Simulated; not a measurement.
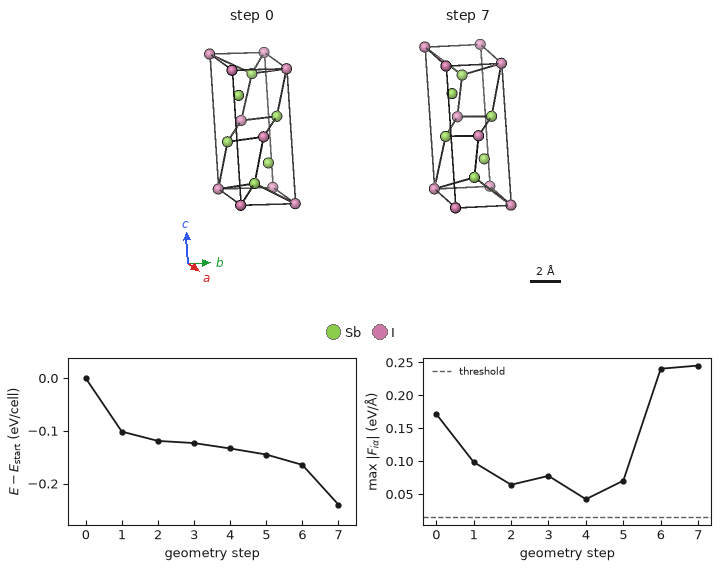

First and last geometry of a relaxation of a crystal of Sb₃I (built on the BiF3 (D0_3)_225 type) (coarse preliminary run), with the history of the run. The picture is a ball-and-stick view of the cell of the calculation, reduced to other axes, seen slightly off an axis. Lengths and directions refer to the drawn axes.

Method: DFT PBE, scalar-relativistic, plane waves, PAW. (plane-wave cutoff 420 eV; k-point mesh 6 × 6 × 6; occupations gaussian; smearing width 0.1 eV; no spin polarisation; cell and atoms relaxed; force threshold 0.015 eV/Å; at most 120 steps)

**Did the run converge, and what did it change?**

The run was cut off at its time limit before the relaxation converged, so the last structure is only a point on the way. The largest move relative to the cell is that of a Sb atom, 0.65 Å roughly along [−1 −3 −2]. By element the largest moves are Sb 0.65 Å, I 0.09 Å. The volume changes by +5.9 %, with a 5.454 → 5.521 Å (+1.2 %), b 5.475 → 5.601 Å (+2.3 %), c 9.277 → 9.756 Å (+5.2 %), α 91.1° → 89.6°, β 103.2° → 106.1°, γ 119.7° → 121.0°. Some distances before and after: I–Sb 3.205 → 3.889 Å, I–Sb 3.328 → 3.870 Å, I–Sb 3.366 → 2.983 Å, I–Sb 3.374 → 2.998 Å. Bond angles that change, for instance: I–Sb–I 105.0° → 123.2°, I–Sb–I 109.3° → 124.4°, I–Sb–I 110.8° → 116.1°. The space group stays P1 (No. 1). Over 7 geometry steps the energy falls by 0.240 eV per cell of the calculation. The largest force component goes from 0.17 to 0.25 eV/Å. Pressure: 0.09 GPa at the start and 0.72 GPa at the end.

The PBE cell relaxation behind this (8 atoms in its input) was stopped at its time limit after 14 min of wall time on one thread of Intel Xeon 6975P-C (Granite Rapids), with a peak memory of 1.5 GiB. Command: `dft run input.yaml --threads 1 --pin off --max-ram 2560MiB --backend cpu --events-out ev --progress --plain --runs-dir out`. The host was shared, so the time is rough. The program was a development build.
